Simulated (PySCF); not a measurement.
## Te₂ (charge +1): geometry relaxation

The run: geometry relaxation of Te₂ (ditellurium), charge +1, multiplicity 2. Method and program: HF/3-21G, UHF (PySCF 2.14.0).

The atoms were displaced at random from an optimised geometry. The geometry is that of the parent species in another charge or spin state. Figures and captions count atoms from 1; the log counts them from 0 in places.

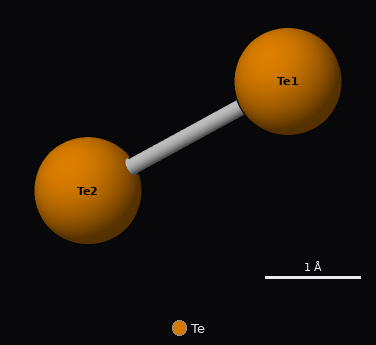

Figure 1. The structure as given in the input (ball-and-stick view, seen at an oblique angle; atoms are numbered from 1 in the order of the input). Bond lengths as drawn: Te–Te 2.64 Å.

## Input (run.py)
```python
from pyscf import gto, symm
from pyscf.hessian import thermo
from pyscf.geomopt.geometric_solver import kernel as optimise

mol = gto.Mole()
mol.atom = '''
Te   0.002513   0.010039  -0.039908
Te  -0.007748   0.013199   2.602619
'''
mol.charge = 1
mol.basis = '3-21g'
mol.spin = 1
mol.verbose = 3
mol.max_memory = 1860
mol.build()

calc0 = mol.UHF()
calc0.conv_tol = 1e-10
calc0 = calc0.newton()
converged, mol_eq = optimise(calc0, maxsteps=80)
print('converged:', converged)
print(mol_eq.tostring())

calc0.reset(mol_eq)
mol = mol_eq
calc0.kernel()
energy = calc0.e_tot
print(f'total energy: {energy:.8f} hartree')
hess = calc0.Hessian().kernel()
modes = thermo.harmonic_analysis(mol, hess)
thermo.dump_normal_mode(mol, modes)
symm.geom.TOLERANCE = 1e-3  # for the symmetry number
th = thermo.thermo(calc0, modes['freq_au'], 298.15, 101325)
thermo.dump_thermo(mol, th)
```

Launched with:
```bash
OMP_NUM_THREADS=1 python run.py
```

## Output
```
#|     Arguments passed to driver run_optimizer():      |#
customengine              <pyscf.geomopt.geometric_solver.PySCFEngine object>
maxiter                   80
----------------------------------------------------------
Custom engine selected.
Bonds will be generated from interatomic distances less than 1.20 times sum of covalent radii
6 internal coordinates being used (instead of 6 Cartesians)
Internal coordinate system (atoms numbered from 1):
Distance 1-2
Translation-X 1-2
Translation-Y 1-2
Translation-Z 1-2
Rotation-A 1-2
Rotation-B 1-2
Rotation-C 1-2
<class 'geometric.internal.Distance'> : 1
<class 'geometric.internal.TranslationX'> : 1
<class 'geometric.internal.TranslationY'> : 1
<class 'geometric.internal.TranslationZ'> : 1
<class 'geometric.internal.RotationA'> : 1
<class 'geometric.internal.RotationB'> : 1
<class 'geometric.internal.RotationC'> : 1
> ===== Optimization Info: ====
> Job type: Energy minimization
> Maximum number of optimization cycles: 80
> Initial / maximum trust radius (Angstrom): 0.100 / 0.300
> Convergence Criteria:
> Will converge when all 5 criteria are reached:
>  |Delta-E| < 1.00e-06
>  RMS-Grad  < 3.00e-04
>  Max-Grad  < 4.50e-04
>  RMS-Disp  < 1.20e-03
>  Max-Disp  < 1.80e-03
> === End Optimization Info ===

Geometry optimization cycle 1
Cartesian coordinates (Angstrom)
 Atom        New coordinates             dX        dY        dZ
  Te   0.002513   0.010039  -0.039908    0.000000  0.000000  0.000000
  Te  -0.007748   0.013199   2.602619    0.000000 -0.000000  0.000000

WARN: Mole.unit (angstrom) is changed to Bohr

WARN: HOMO -0.223533933073002 >= LUMO -0.223533933073002

converged SCF energy = -13165.1066320867  <S^2> = 0.7551935  2S+1 = 2.0051868
--------------- SecondOrderUHF_Scanner gradients ---------------
         x                y                z
0 Te     0.0000746451    -0.0000229879    -0.0192234250
1 Te    -0.0000746451     0.0000229879     0.0192234250
----------------------------------------------
cycle 1: E = -13165.1066321  dE = -13165.1  norm(grad) = 0.0271863
Step    0 : Gradient = 1.922e-02/1.922e-02 (rms/max) Energy = -13165.1066320867
Hessian Eigenvalues: 5.00000e-02 5.00000e-02 5.00000e-02 ... 5.00000e-02 5.00000e-02 6.92409e-02

Geometry optimization cycle 2
Cartesian coordinates (Angstrom)
 Atom        New coordinates             dX        dY        dZ
  Te   0.002228   0.010127   0.033550   -0.000285  0.000088  0.073458
  Te  -0.007463   0.013111   2.529161    0.000285 -0.000088 -0.073458
converged SCF energy = -13165.10534356  <S^2> = 0.75464685  2S+1 = 2.0046415
--------------- SecondOrderUHF_Scanner gradients ---------------
         x                y                z
0 Te    -0.0001289653     0.0000397164     0.0332125879
1 Te     0.0001289653    -0.0000397164    -0.0332125879
----------------------------------------------
cycle 2: E = -13165.1053436  dE = 0.00128853  norm(grad) = 0.0469701
Step    1 : Displace = 7.346e-02/7.346e-02 (rms/max) Trust = 1.000e-01 (=) Grad = 3.321e-02/3.321e-02 (rms/max) E (change) = -13165.1053435600 (+1.289e-03) Quality = -0.483
Hessian Eigenvalues: 5.00000e-02 5.00000e-02 5.00000e-02 ... 5.00000e-02 5.00000e-02 1.88869e-01

Geometry optimization cycle 3
Cartesian coordinates (Angstrom)
 Atom        New coordinates             dX        dY        dZ
  Te   0.002370   0.010083  -0.003179    0.000143 -0.000044 -0.036729
  Te  -0.007605   0.013155   2.565890   -0.000143  0.000044  0.036729
converged SCF energy = -13165.1077971263  <S^2> = 0.7549294  2S+1 = 2.0049233
--------------- SecondOrderUHF_Scanner gradients ---------------
         x                y                z
0 Te    -0.0000134664     0.0000041472     0.0034680247
1 Te     0.0000134664    -0.0000041472    -0.0034680247
----------------------------------------------
cycle 3: E = -13165.1077971  dE = -0.00245357  norm(grad) = 0.00490457
Step    2 : Displace = 3.673e-02/3.673e-02 (rms/max) Trust = 3.673e-02 (-) Grad = 3.468e-03/3.468e-03 (rms/max) E (change) = -13165.1077971263 (-2.454e-03) Quality = 0.879
Hessian Eigenvalues: 5.00000e-02 5.00000e-02 5.00000e-02 ... 5.00000e-02 5.00000e-02 2.14274e-01

Geometry optimization cycle 4
Cartesian coordinates (Angstrom)
 Atom        New coordinates             dX        dY        dZ
  Te   0.002387   0.010078  -0.007461    0.000017 -0.000005 -0.004282
  Te  -0.007622   0.013160   2.570172   -0.000017  0.000005  0.004282
converged SCF energy = -13165.1078290588  <S^2> = 0.75496119  2S+1 = 2.0049551
--------------- SecondOrderUHF_Scanner gradients ---------------
         x                y                z
0 Te    -0.0000019164     0.0000005902     0.0004935302
1 Te     0.0000019164    -0.0000005902    -0.0004935302
----------------------------------------------
cycle 4: E = -13165.1078291  dE = -3.19325e-05  norm(grad) = 0.000697963
Step    3 : Displace = 4.282e-03/4.282e-03 (rms/max) Trust = 5.194e-02 (+) Grad = 4.935e-04/4.935e-04 (rms/max) E (change) = -13165.1078290588 (-3.193e-05) Quality = 1.138
Hessian Eigenvalues: 5.00000e-02 5.00000e-02 5.00000e-02 ... 5.00000e-02 5.00000e-02 1.83781e-01

Geometry optimization cycle 5
Cartesian coordinates (Angstrom)
 Atom        New coordinates             dX        dY        dZ
  Te   0.002390   0.010077  -0.008172    0.000003 -0.000001 -0.000711
  Te  -0.007625   0.013161   2.570883   -0.000003  0.000001  0.000711
converged SCF energy = -13165.107829733  <S^2> = 0.7549664  2S+1 = 2.0049603
--------------- SecondOrderUHF_Scanner gradients ---------------
         x                y                z
0 Te    -0.0000000348     0.0000000107     0.0000089667
1 Te     0.0000000348    -0.0000000107    -0.0000089667
----------------------------------------------
cycle 5: E = -13165.1078297  dE = -6.74177e-07  norm(grad) = 1.26809e-05
```

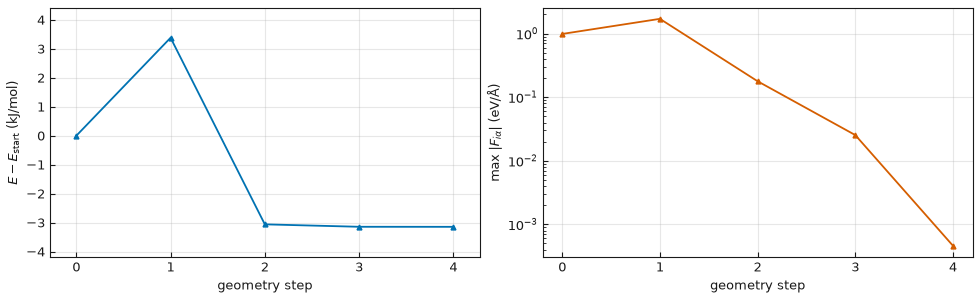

Figure 2. Progress of the relaxation, step by step (steps are counted from 0).

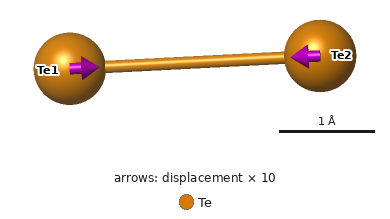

Figure 3. The starting structure with the displacements as pink arrows, magnified 10 times (ball-and-stick view, seen at a tilt). The two geometries are laid on each other by the best rigid fit. Over 4 geometry steps the energy falls by 3.14 kJ/mol. Largest force component: 0.99 eV/Å at the start, 0.00046 eV/Å at the end. The largest moves after the best rigid fit, 0.032 Å, are those of Te1 and Te2. Among the contacts that change: Te1–Te2 2.643 → 2.579 Å. (Atoms are counted from 1 in the order of the input.)

```
Step    4 : Displace = 7.105e-04/7.105e-04 (rms/max) Trust = 7.346e-02 (+) Grad = 8.967e-06/8.967e-06 (rms/max) E (change) = -13165.1078297330 (-6.742e-07) Quality = 1.017
Hessian Eigenvalues: 5.00000e-02 5.00000e-02 5.00000e-02 ... 5.00000e-02 5.00000e-02 1.83781e-01
Converged! =D

converged: True
Te          0.00238977        0.01007695       -0.00817188
Te         -0.00762477        0.01316105        2.57088288

WARN: HOMO -0.219330226697589 >= LUMO -0.219330226697589

converged SCF energy = -13165.107829733  <S^2> = 0.75496634  2S+1 = 2.0049602
total energy: -13165.10782973 hartree
Mode                                 0
Irrep
Freq [cm^-1]                      273.0020
Reduced mass [au]                 127.6000
Force const [Dyne/A]                5.6032
Char temp [K]                     392.7890
Normal mode                   x     y     z
       0  Te                 0.00 -0.00 -0.06
       1  Te                -0.00  0.00  0.06
temperature 298.1500 [K]
pressure 101325.00 [Pa]
Rotational constants [GHz] inf 1.19088 1.19088
Symmetry number 2
Zero-point energy (ZPE) 0.00062 [Eh]   1632.914 [J/mol]
                           tot       elec      trans        rot        vib
Entropy [J/mol/K]       263.946      5.763    177.865     73.720      6.599
Cv [J/mol/K]             27.996      0.000     12.472      8.314      7.209
Cp [J/mol/K]             36.310      0.000     20.786      8.314      7.209
Internal energy [J/mol]                      3718.434   2478.956   2827.535
Internal energy [Eh]   -13165.10439  -13165.10783
Enthalpy [J/mol]                             6197.391   2478.956   2827.535
Enthalpy [Eh]          -13165.10345
Gibbs free energy [J/mol]                  -46832.916 -19500.630    860.135
Gibbs free energy [Eh] -13165.13342
```

## Trajectory as extended XYZ (Å, eV, eV/Å), 5 frames, from step=0 to step=4
```
2
Properties=species:S:1:pos:R:3:forces:R:3 step=0 energy=-358240.80154
Te    0.0025    0.0100   -0.0399   -0.0038   0.0012   0.9885
Te   -0.0077    0.0132    2.6026    0.0038  -0.0012  -0.9885
2
Properties=species:S:1:pos:R:3:forces:R:3 step=1 energy=-358240.76647
Te    0.0022    0.0101    0.0336    0.0066  -0.0020  -1.7079
Te   -0.0075    0.0131    2.5292   -0.0066   0.0020   1.7079
2
Properties=species:S:1:pos:R:3:forces:R:3 step=2 energy=-358240.83324
Te    0.0024    0.0101   -0.0032    0.0007  -0.0002  -0.1783
Te   -0.0076    0.0132    2.5659   -0.0007   0.0002   0.1783
2
Properties=species:S:1:pos:R:3:forces:R:3 step=3 energy=-358240.83411
Te    0.0024    0.0101   -0.0075    0.0001   0.0000  -0.0254
Te   -0.0076    0.0132    2.5702   -0.0001   0.0000   0.0254
2
Properties=species:S:1:pos:R:3:forces:R:3 step=4 energy=-358240.83412
Te    0.0024    0.0101   -0.0082    0.0000   0.0000  -0.0005
Te   -0.0076    0.0132    2.5709    0.0000   0.0000   0.0005
```

## Summary

- outcome: converged
- total energy: −13165.107830 hartree
- basis functions: 62
- ⟨S²⟩: 0.755
- zero-point energy: 0.000622 hartree
- wavenumbers, lowest and highest: 273 cm⁻¹
- hardware: 1 thread of Arm Neoverse V1, 24 GiB of memory available, shared host
- wall time: 52 s
- peak memory: 0.15 GiB

## Notes

The record of the run, not the program, notes: dipole of an ion depends on the origin; no relativistic term for heavy atoms.
